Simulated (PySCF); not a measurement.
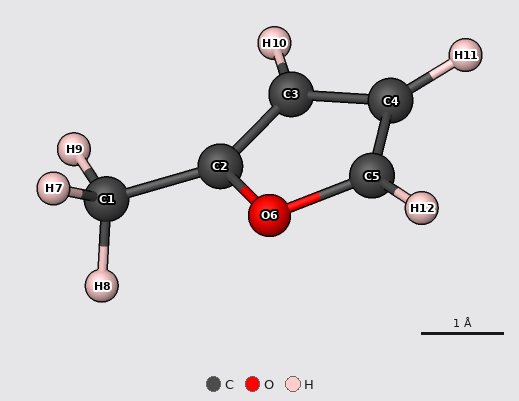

Figure 1. The structure (ball-and-stick view, seen at a tilt; atoms are numbered from 1 in the order of the input). Bond lengths as drawn: C–C 1.36 to 1.48 Å, C–H 1.09 to 1.10 Å and C–O 1.35 Å.

**NMR shielding calculation of C5H6O**

- system: C5H6O, SMILES Cc1ccco1
- method: GIAO BHandHLYP/pcSseg-2 NMR shielding, non-relativistic, gas phase (PySCF 2.14.0)

The geometry comes from this level: PBE0-D3(BJ)/def2-SVP. Figures and captions count atoms from 1; the log counts them from 0 in places.

**The program's output**
```
coarse grid: 10240 points
cycle   1  E = -269.2309249229  dE =  1.242e+00  |g| = 4.561e-01  |ddm| = 2.403e+00
cycle   2  E = -269.2456630957  dE = -1.474e-02  |g| = 4.242e-01  |ddm| = 5.310e-01
cycle   3  E = -269.2765984259  dE = -3.094e-02  |g| = 7.116e-02  |ddm| = 2.390e-01
cycle   4  E = -269.2772821520  dE = -6.837e-04  |g| = 3.244e-02  |ddm| = 4.504e-02
cycle   5  E = -269.2775029286  dE = -2.208e-04  |g| = 1.032e-02  |ddm| = 2.880e-02
cycle   6  E = -269.2775270246  dE = -2.410e-05  |g| = 2.245e-03  |ddm| = 8.635e-03
cycle   7  E = -269.2775283018  dE = -1.277e-06  |g| = 3.667e-04  |ddm| = 1.840e-03
final grid: 99480 points
cycle   8  E = -269.2817010723  dE = -3.618e-05  |g| = 2.626e-03  |ddm| = 4.368e-02
cycle   9  E = -269.2817017594  dE = -6.872e-07  |g| = 1.975e-03  |ddm| = 4.331e-03
cycle  10  E = -269.2817027079  dE = -9.484e-07  |g| = 2.903e-04  |ddm| = 1.728e-03
cycle  11  E = -269.2817027198  dE = -1.191e-08  |g| = 2.072e-04  |ddm| = 3.778e-04
cycle  12  E = -269.2817027298  dE = -1.000e-08  |g| = 2.171e-05  |ddm| = 1.496e-04
cycle  13  E = -269.2817027299  dE = -1.090e-10  |g| = 1.629e-05  |ddm| = 2.206e-05
```

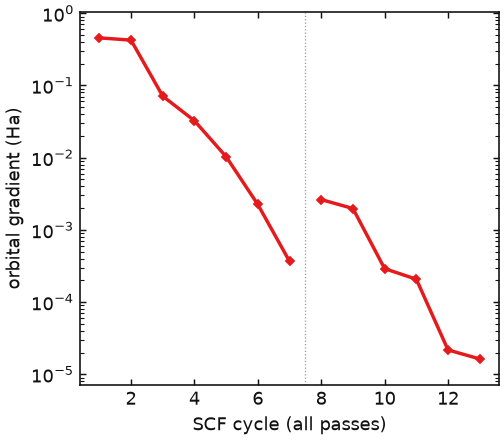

Figure 2. Convergence of the self-consistent field: orbital gradient against the SCF cycle. The dotted line marks the change from a coarse to the final integration grid. The first 7 cycles use a coarse grid, the final grid takes over at cycle 8, and the field converges after 13 cycles in all.

```
converged SCF energy = -269.2817027299

GIAO shielding tensors (ppm)
atom      isotropic    diamagn.    paramagn.     s11        s22        s33       span
  0 C      168.887     235.613     -66.726    158.490    161.064    187.107     28.617
  1 C       19.691     255.180    -235.490    -68.417     27.652     99.837    168.254
  2 C       68.829     254.132    -185.303    -20.377     73.553    153.311    173.687
  3 C       63.876     253.117    -189.241    -32.171     65.433    158.364    190.535
  4 C       33.295     252.923    -219.628    -55.070     48.363    106.593    161.663
  5 O       27.522     390.745    -363.223   -100.227    -57.779    240.572    340.799
  6 H       29.074      28.524       0.550     24.960     27.151     35.111     10.151
  7 H       29.081      28.474       0.607     25.230     26.768     35.243     10.013
  8 H       29.215      28.878       0.337     24.420     28.785     34.441     10.021
  9 H       25.263      32.853      -7.590     22.967     25.277     27.546      4.579
 10 H       24.961      30.520      -5.559     23.199     25.535     26.150      2.951
 11 H       24.011      30.780      -6.769     21.266     25.087     25.682      4.416
```

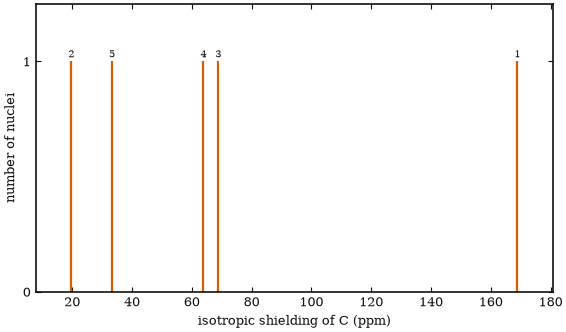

Figure 3. Isotropic shieldings of the carbon nuclei in this fixed geometry, labelled by atom number; shielding grows to the right, so chemical shift grows to the left. The least shielded is C2 (19.7 ppm), the most shielded C1 (168.9 ppm).

The run was set up as follows.

**Input**
```
{"job": {"kind": "nmr", "xc": "BHandHLYP", "basis": "pcSseg-2", "pop": false}, "charge": 0, "multiplicity": 1}
C      1.902288     0.154614     0.194422
C      0.432689     0.038299     0.051305
C     -0.441529    -1.006816     0.152015
C     -1.743083    -0.473128    -0.112755
C     -1.557028     0.854146    -0.350967
O     -0.247500     1.168571    -0.252675
H      2.170814     0.919815     0.939741
H      2.378284     0.440318    -0.757800
H      2.325129    -0.805863     0.515735
H     -0.183600    -2.037154     0.387027
H     -2.690187    -1.007237    -0.121587
H     -2.230799     1.671665    -0.593433
```

The first line tells a small driver script what to run in PySCF; the rest is the geometry in Å.

Launched with:
```bash
OMP_NUM_THREADS=1 python <driver script> task.json out
```

**Summary**

```json
{"quantity": "outcome", "value": "converged"}
{"quantity": "total energy", "value": "−269.281703 hartree"}
{"quantity": "HOMO", "value": "−7.15 eV"}
{"quantity": "LUMO", "value": "1.24 eV"}
{"quantity": "dipole moment", "value": "0.64 D"}
{"quantity": "isotropic shielding, C", "value": "19.7 to 168.9 ppm"}
{"quantity": "isotropic shielding, O", "value": "27.5 ppm"}
{"quantity": "isotropic shielding, H", "value": "24.0 to 29.2 ppm"}
{"quantity": "hardware", "value": "1 CPU thread, shared host"}
{"quantity": "wall time", "value": "28 s"}
{"quantity": "peak memory", "value": "1.1 GiB"}
```

Hardware used: one thread of Arm Neoverse V2. The machine was shared with other jobs.
